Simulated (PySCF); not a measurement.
## C15H15Eu: single-point calculation

The run: single-point calculation of C15H15Eu (Eu(Cp)3). Method and program: RKS r2SCAN, Eu lcecp-1-SVP with ECP52, C def2-SVP, H def2-SVP; non-relativistic Hamiltonian with a scalar-relativistic core potential; density fitting (PySCF 2.14.0).

It belongs to a series of runs on one base structure; here: finer grid at the relaxed geometry.

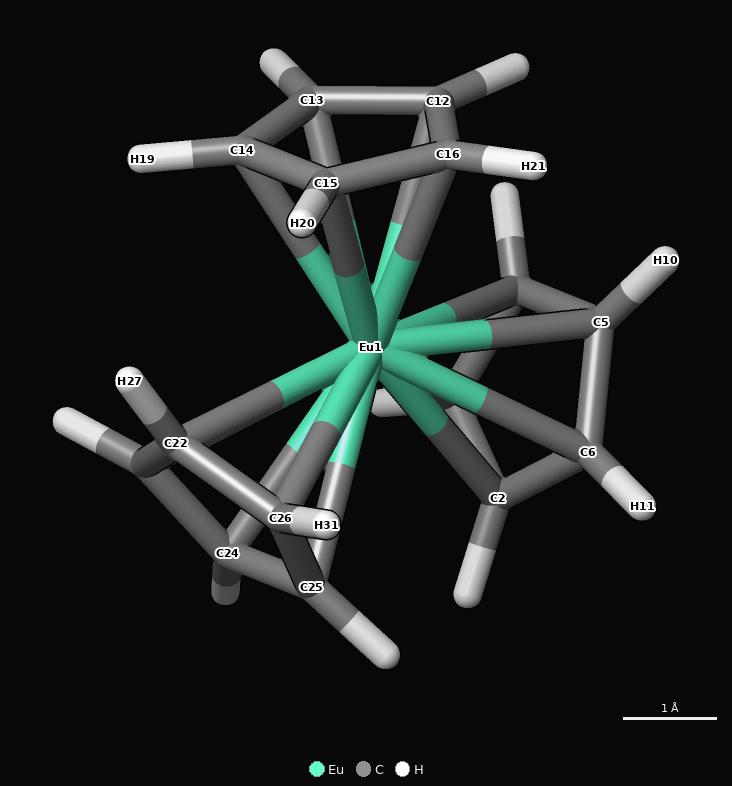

Figure 1. The structure as given in the input (stick view, seen at a tilt; atoms are numbered from 1 in the order of the input). Sticks mark near contacts. Bond lengths as drawn: C–C 1.42 Å, C–Eu 2.74 to 2.78 Å and C–H 1.09 Å.

Input
```python
mol = gto.M(atom='''
Eu    -0.00000     0.00000     0.00000
C      2.49838    -1.21664     0.00000
C      2.46947    -0.38445    -1.14700
C      2.46224     0.97111    -0.70774
C      2.46224     0.97111     0.70774
C      2.46947    -0.38445     1.14700
H      2.52520    -2.30633     0.00000
H      2.50685    -0.72235    -2.18558
H      2.47477     1.85210    -1.35178
H      2.47477     1.85210     1.35178
H      2.50685    -0.72235     2.18558
C     -0.19555     2.77198    -0.00000
C     -0.90179     2.33085    -1.14700
C     -2.07213     1.64681    -0.70774
C     -2.07213     1.64681     0.70774
C     -0.90179     2.33085     1.14700
H      0.73474     3.34005    -0.00000
H     -0.62786     2.53217    -2.18558
H     -2.84135     1.21716    -1.35178
H     -2.84135     1.21716     1.35178
H     -0.62786     2.53217     2.18558
C     -2.30283    -1.55534    -0.00000
C     -1.56768    -1.94640    -1.14700
C     -0.39011    -2.61792    -0.70774
C     -0.39011    -2.61792     0.70774
C     -1.56768    -1.94640     1.14700
H     -3.25994    -1.03372    -0.00000
H     -1.87900    -1.80982    -2.18558
H      0.36658    -3.06926    -1.35178
H      0.36658    -3.06926     1.35178
H     -1.87900    -1.80982     2.18558''',
    basis={'Eu': 'lcecp-1-SVP', 'C': 'def2-SVP', 'H': 'def2-SVP'},
    ecp={'Eu': 'lcecp-1-SVP'},
    charge=0, spin=0)
mf = dft.RKS(mol, xc='R2SCAN')
mf.grids.atom_grid = (75, 302)  # f atoms: at least (60, 302), unpruned
mf = mf.density_fit()  # Eu AutoAux, C def2-universal-JKFIT, H def2-universal-JKFIT
mf.conv_tol = 1e-09; mf.max_cycle = 55
mf.kernel(dm0)
```

The script is an equivalent of the set-up of the self-consistent field. The run itself was carried out by a driver, which started from the orbitals of the step before it where there was one and computed the further properties.

Machine: 8 threads of Arm Neoverse V1, 24 GiB of memory available, shared host.

Launched with:
```bash
OMP_NUM_THREADS=8 python <driver script>
```

Log
```
init E= -615.28690713702
  HOMO = -0.183729650519796  LUMO = -0.0774179468148368  gap/eV = 2.89289
cycle= 1 E= -615.286908542288  delta_E= -1.41e-06  |g|= 0.00102  |ddm|= 0.00817
  HOMO = -0.183900132492932  LUMO = -0.0774349987434881  gap/eV = 2.89706
cycle= 2 E= -615.286908177323  delta_E= 3.65e-07  |g|= 0.0015  |ddm|= 0.00309
  HOMO = -0.183812303200019  LUMO = -0.0774560140628804  gap/eV = 2.89410
cycle= 3 E= -615.286908831422  delta_E= -6.54e-07  |g|= 0.000229  |ddm|= 0.00206
  HOMO = -0.183798807703763  LUMO = -0.0774300967790751  gap/eV = 2.89444
cycle= 4 E= -615.286908843971  delta_E= -1.25e-08  |g|= 0.000108  |ddm|= 0.000547
  HOMO = -0.183801741309205  LUMO = -0.0774333748909548  gap/eV = 2.89443
cycle= 5 E= -615.286908847059  delta_E= -3.09e-09  |g|= 2.4e-05  |ddm|= 0.00021
  HOMO = -0.183802671824424  LUMO = -0.0774356147710833  gap/eV = 2.89440
cycle= 6 E= -615.286908847212  delta_E= -1.53e-10  |g|= 8.14e-06  |ddm|= 5.82e-05
  HOMO = -0.183802361328469  LUMO = -0.0774341867846449  gap/eV = 2.89443
```

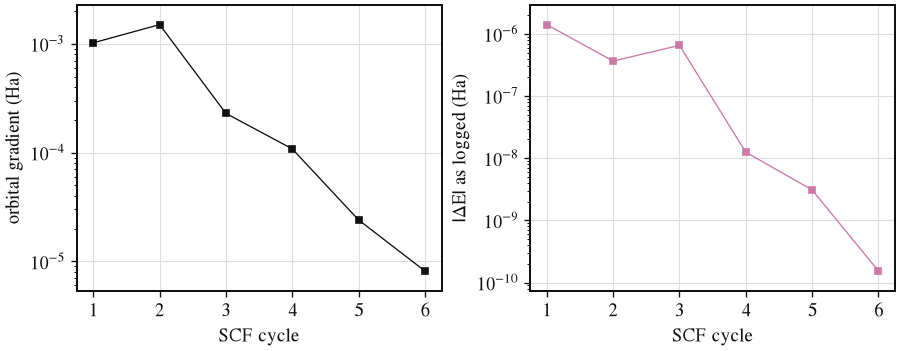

Figure 2. Convergence of the self-consistent field: orbital gradient and size of the energy change against the SCF cycle. The residual falls almost steadily, with no more than small rises.

```
Extra cycle  E= -615.28690884715  delta_E= 6.18e-11  |g|= 1.66e-05  |ddm|= 4.26e-05
converged SCF energy = -615.28690884715
```

Summary

| quantity | value |
| --- | --- |
| outcome | converged |
| total energy | −615.286909 hartree |
| HOMO | −5.00 eV |
| LUMO | −2.11 eV |
| largest force (length of the vector) | 0.014 eV/Å |
| dipole moment | 0.00 D |
| wall time | 53 s (CPU time 7 min) |
| peak memory | 5 GiB |
